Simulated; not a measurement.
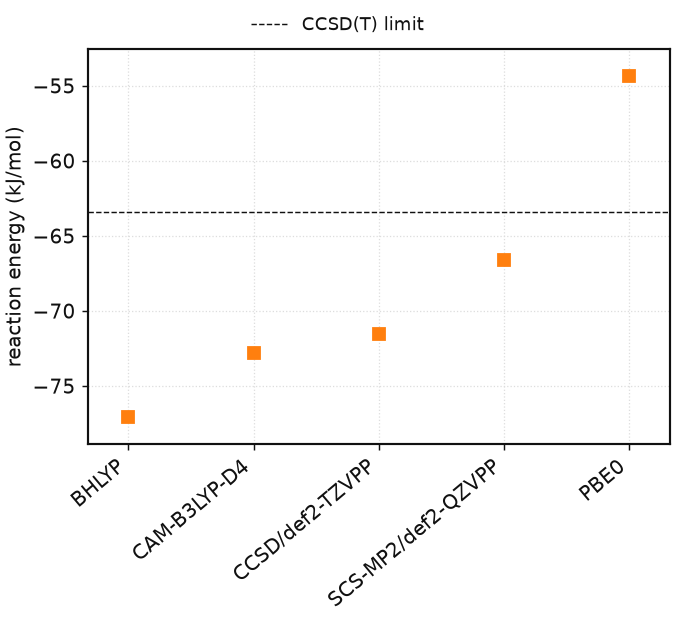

Electronic reaction energy of Si₂H₆SO₂ (O[SiH](O)S[SiH3]) + SiH₂OF₂ (O[SiH](F)F) → Si₂H₄O₃F₂ (O[SiH](O)O[SiH](F)F) + SiH₄S ([SiH3]S) (SMILES in brackets) at several levels (functionals in def2-TZVPP unless a basis is named), isolated molecules at PBE0-D4 triple-zeta geometries, minima by their frequencies, no zero-point or thermal terms. The line is frozen-core CCSD(T) at the basis limit (MP2 extrapolated from triple and quadruple zeta, plus CCSD(T) less MP2 in a smaller set). No dispersion term is added to BHLYP and PBE0. The distance of CCSD/def2-TZVPP and SCS-MP2/def2-QZVPP to the limit includes basis error.

What do zero-point energy and temperature add?

Answer. Zero-point change −4.7 kJ/mol; at 298.15 K and 1 bar the CCSD(T) limit plus thermal terms gives an enthalpy of reaction of −68.4 and a free energy of −68.6 kJ/mol (harmonic PBE0-D4 modes, ideal gas).

Which level comes closest to the line (CCSD(T) limit), and which misses most?

Answer. Closest SCS-MP2/def2-QZVPP (−66.6 kJ/mol), against −63.4 kJ/mol; farthest BHLYP (−77.1 kJ/mol).

Known limits of this run: one conformer of each flexible molecule.
